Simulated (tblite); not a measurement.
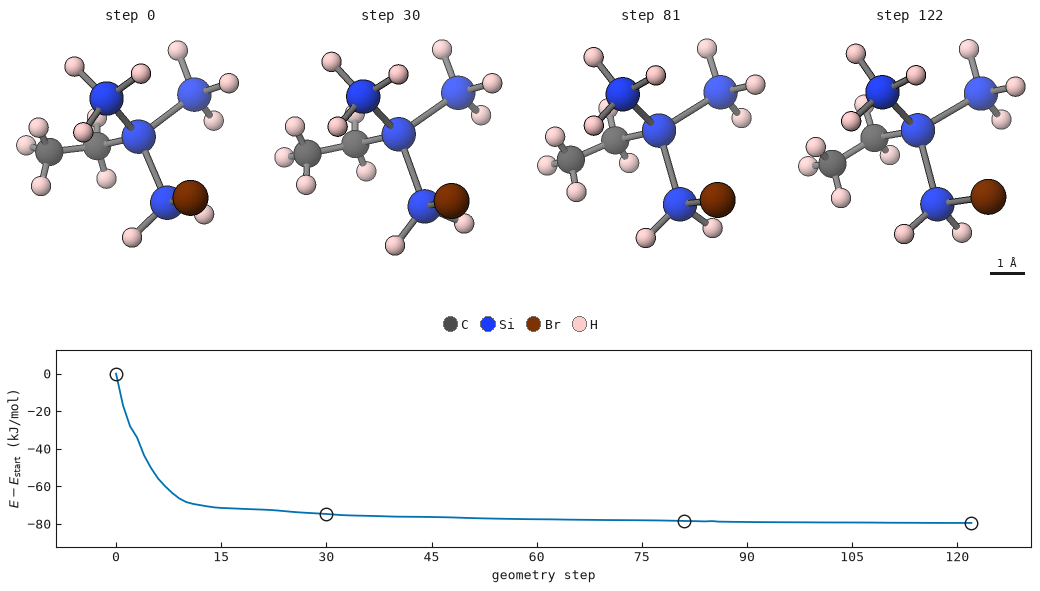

Frames of a relaxation of C2H13BrSi4, marked on the history of the run. Style: ball-and-stick. Shown at a tilt.

Method: GFN2-xTB geometry optimisation, gas phase (tblite 0.8.0). 

### What happens along the run?

Over 122 geometry steps the energy falls by 79.5 kJ/mol. The largest move after the best rigid fit is that of an H atom, 0.86 Å. Largest moves by element: H 0.86 Å, Br 0.74 Å, C 0.38 Å, Si 0.30 Å. Among the contacts that change: Si–Si 2.223 → 2.352 Å, Si–Si 2.245 → 2.349 Å, C–Si 1.867 → 1.926 Å, C–H 1.131 → 1.089 Å. Bond angles that change, for instance: Si–Si–H 109.0° → 120.7°, Si–Si–H 108.3° → 119.4°, Br–Si–H 112.2° → 101.5°. Among other motions, groups turn about C–Si by about 30°, Si–Si by about 25°. From step 0 to 30: an H atom moves most (0.36 Å), energy −74.7 kJ/mol. From step 30 to 81: an H atom moves most (0.41 Å), energy −3.70 kJ/mol. From step 81 to 122: the Br atom moves most (0.42 Å), energy −1.06 kJ/mol.

```
step  E − E(0), kJ/mol
   0              0.00
   1            -16.96
   2            -27.99
   3            -34.01
   4            -43.49
   5            -50.29
   6            -55.85
   7            -59.94
   8            -63.47
   9            -66.39
  10            -68.35
  16            -71.65
  22            -72.58
  28            -74.27
  34            -75.54
  39            -76.03
  45            -76.32
  51            -76.92
  57            -77.37
  63            -77.62
  69            -77.90
  75            -78.06
  81            -78.41
  87            -78.83
  93            -79.07
  98            -79.15
 104            -79.24
 110            -79.35
 116            -79.45
 122            -79.48
```

Cost: the GFN2-xTB geometry optimisation behind this (20 atoms in its input) took 2.7 s of wall time on one thread of Arm Neoverse N1, with a peak memory of 0.18 GiB. The host was shared with other jobs, which can slow a run.
